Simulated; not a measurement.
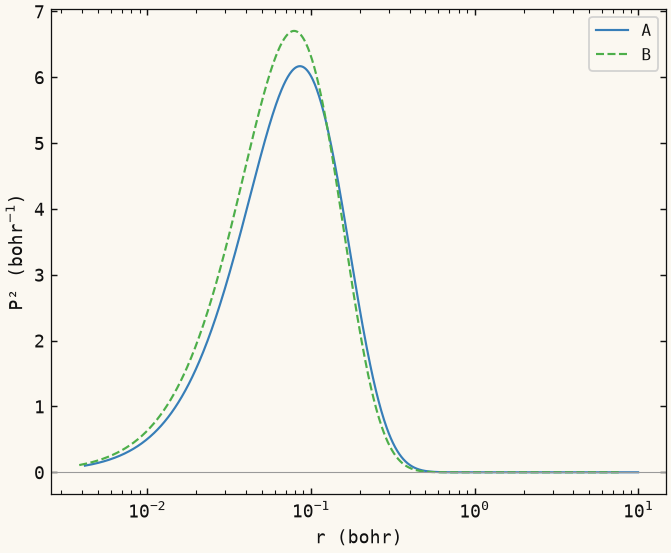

Two nuclei with the same 10 electrons, [Ne], were computed: Al³⁺; Mg²⁺. Computed with the in-house radial solver: non-relativistic Kohn-Sham, LDA (Slater exchange, Perdew-Wang correlation), spin-unpolarised, spherical densities, point nucleus.

The plot shows P² of the 1s orbital in both runs.

Assign A and B.

A is Mg²⁺ (⟨r⟩ = 0.131 bohr, eigenvalue −1272 eV); B is Al³⁺ (⟨r⟩ = 0.121 bohr, eigenvalue −1536 eV). The larger nuclear charge pulls the orbital in.

Of two timed runs behind this, the shorter needed 1.8 s of wall time and the longer 1.9 s, on one thread (processor not recorded).
